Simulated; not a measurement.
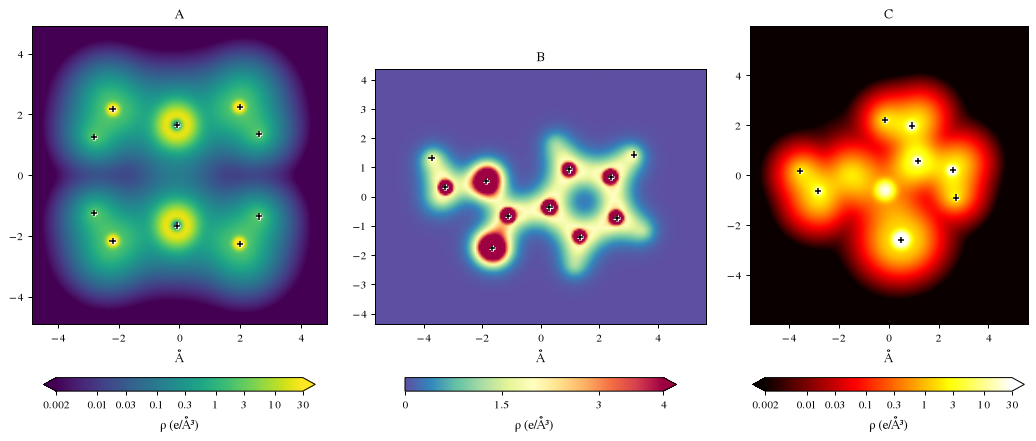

The electron density of 3 systems, each on a plane through atoms (crosses mark nuclei in the plane).

Method: UKS PBE0-D4/def2-TZVP.

System 1: C6H21N3SSi2 (charge +1, doublet), the plane of atoms N2, C3 and H14. Geometry: r2SCAN-D4/def2-SVP.

```json
{"atom": "Si", "x (Å)": "-0.0186", "y (Å)": "-0.1486", "z (Å)": "0.4101"}
{"atom": "N", "x (Å)": "-1.2002", "y (Å)": "-0.7716", "z (Å)": "-0.7534"}
{"atom": "C", "x (Å)": "-2.2649", "y (Å)": "-1.6849", "z (Å)": "-0.3868"}
{"atom": "C", "x (Å)": "-1.3717", "y (Å)": "-0.1519", "z (Å)": "-2.0545"}
{"atom": "N", "x (Å)": "-0.7886", "y (Å)": "1.3739", "z (Å)": "0.9092"}
{"atom": "C", "x (Å)": "-1.6716", "y (Å)": "1.5044", "z (Å)": "2.0495"}
{"atom": "C", "x (Å)": "-0.7550", "y (Å)": "2.5284", "z (Å)": "0.0346"}
{"atom": "N", "x (Å)": "1.4430", "y (Å)": "0.1845", "z (Å)": "-0.3990"}
{"atom": "C", "x (Å)": "2.4228", "y (Å)": "1.0617", "z (Å)": "0.2361"}
{"atom": "C", "x (Å)": "1.9321", "y (Å)": "-0.4827", "z (Å)": "-1.5982"}
{"atom": "S", "x (Å)": "0.0685", "y (Å)": "-1.3474", "z (Å)": "2.1547"}
{"atom": "Si", "x (Å)": "1.7067", "y (Å)": "-2.6380", "z (Å)": "1.4883"}
{"atom": "H", "x (Å)": "-2.2705", "y (Å)": "-2.5406", "z (Å)": "-1.0869"}
{"atom": "H", "x (Å)": "-2.1176", "y (Å)": "-2.0704", "z (Å)": "0.6301"}
{"atom": "H", "x (Å)": "-3.2525", "y (Å)": "-1.1952", "z (Å)": "-0.4641"}
{"atom": "H", "x (Å)": "-0.5278", "y (Å)": "0.5057", "z (Å)": "-2.2965"}
{"atom": "H", "x (Å)": "-1.4483", "y (Å)": "-0.9314", "z (Å)": "-2.8332"}
{"atom": "H", "x (Å)": "-2.3086", "y (Å)": "0.4349", "z (Å)": "-2.0918"}
{"atom": "H", "x (Å)": "-2.7038", "y (Å)": "1.7297", "z (Å)": "1.7236"}
{"atom": "H", "x (Å)": "-1.3384", "y (Å)": "2.3481", "z (Å)": "2.6819"}
{"atom": "H", "x (Å)": "-1.6707", "y (Å)": "0.5932", "z (Å)": "2.6613"}
{"atom": "H", "x (Å)": "-0.4392", "y (Å)": "3.4194", "z (Å)": "0.6073"}
{"atom": "H", "x (Å)": "-0.0449", "y (Å)": "2.3736", "z (Å)": "-0.7881"}
{"atom": "H", "x (Å)": "-1.7588", "y (Å)": "2.7467", "z (Å)": "-0.3765"}
{"atom": "H", "x (Å)": "2.0303", "y (Å)": "1.4683", "z (Å)": "1.1821"}
{"atom": "H", "x (Å)": "2.6760", "y (Å)": "1.9135", "z (Å)": "-0.4218"}
{"atom": "H", "x (Å)": "3.3572", "y (Å)": "0.5180", "z (Å)": "0.4630"}
{"atom": "H", "x (Å)": "2.8587", "y (Å)": "-1.0456", "z (Å)": "-1.3838"}
{"atom": "H", "x (Å)": "2.1613", "y (Å)": "0.2489", "z (Å)": "-2.3945"}
{"atom": "H", "x (Å)": "1.1916", "y (Å)": "-1.1984", "z (Å)": "-1.9821"}
{"atom": "H", "x (Å)": "2.9816", "y (Å)": "-1.8726", "z (Å)": "1.5013"}
{"atom": "H", "x (Å)": "1.4040", "y (Å)": "-3.1216", "z (Å)": "0.1119"}
{"atom": "H", "x (Å)": "1.7178", "y (Å)": "-3.7522", "z (Å)": "2.4666"}
```

System 2: C6H20In2N2 ((Me2In-mu-NHMe)2) (charge +1, doublet), the plane of atoms In6, C8 and H25. Geometry: PBE-D4/def2-SVP; core potentials replace the inner electrons of In.

```xyz
30

In    0.2821    0.1846    1.6437
C     2.3309    0.7861    2.0552
C    -1.6959   -0.3244    2.3392
N     0.7151   -1.4881    0.0870
C     0.0037   -2.7575    0.2011
In    0.1817   -0.0570   -1.6671
C     2.1995    0.4690   -2.2841
C    -1.8326   -0.6523   -2.1609
N    -0.1621    1.6406   -0.1150
C    -1.4312    2.3614   -0.1289
H     2.8933    0.8813    1.1068
H     2.8023    0.0189    2.6988
H     2.3146    1.7581    2.5842
H    -1.6373   -1.2033    3.0092
H    -2.1240    0.5320    2.8943
H    -2.3437   -0.5633    1.4741
H     1.7330   -1.6646    0.0690
H    -1.0908   -2.5929    0.2226
H     0.2345   -3.4391   -0.6490
H     0.2890   -3.3102    1.1250
H     2.8177    0.6976   -1.3952
H     2.1474    1.3544   -2.9462
H     2.6341   -0.3855   -2.8372
H    -1.8106   -1.6186   -2.7000
H    -2.4256   -0.7617   -1.2327
H    -2.2976    0.1172   -2.8063
H     0.6174    2.3150   -0.1878
H    -1.5581    2.9579   -1.0608
H    -1.5045    3.0866    0.7132
H    -2.2824    1.6579   -0.0521
```

System 3: C7H7Cl3HfO2 (Hf(C5H4COOMe)Cl3) (charge −1, doublet), the plane of atoms C2, C3 and O5. Geometry: PBE-D4/def2-SVP; core potentials replace the inner electrons of Hf.

```xyz
20

Hf   -0.9407    0.9943   -1.3229
C     0.3218    0.2818    0.5961
C     1.1429   -0.9022    0.4266
O     2.3545   -0.9433    0.2157
O     0.3763   -2.0643    0.5152
C     1.1002   -3.2516    0.2488
C     0.7906    1.6442    0.4036
C    -0.2925    2.5232    0.6443
C    -1.4530    1.7650    0.9773
C    -1.1021    0.3640    0.9311
H     1.9129   -3.4178    0.9911
H     1.5739   -3.2229   -0.7563
H     0.3706   -4.0833    0.2983
H     1.8081    1.9100    0.0959
H    -0.2651    3.6129    0.5193
H    -2.4450    2.1771    1.2020
H    -1.7344   -0.4853    1.2097
Cl    0.8120    0.3194   -2.8756
Cl   -1.4729    3.1417   -2.3802
Cl   -2.8581   -0.3629   -1.9399
```

**Match each panel to its system.**

Panel A is system 2, C6H20In2N2: the plane holds In, C and H. C–In (2.16 Å): ρ is about 0.67 e/Å³ halfway. Panel B is system 3, C7H7Cl3HfO2: the plane holds C, O and H. C–O (1.23 Å): the density is about 3.2 e/Å³ at the midpoint. Panel C is system 1, C6H21N3SSi2: the plane holds N, C, S and H. C–N (1.45 Å): ρ is about 1.9 e/Å³ halfway.

Time and hardware: 3 timed runs behind this (PBE0-D4/def2-TZVP single point; inputs of 20 to 33 atoms) needed 3.3 to 12 s of wall time each, on one NVIDIA H100 GPU, with 2 threads of AMD EPYC 7R13. Launch command of the longest: `dft run in.yaml --threads 2 --pin off --events-out ev --progress --plain --max-ram 32768MiB --backend cuda --devices 0, --max-vram 18GiB`. The hosts and some GPUs were shared with other jobs. The program was a development build.
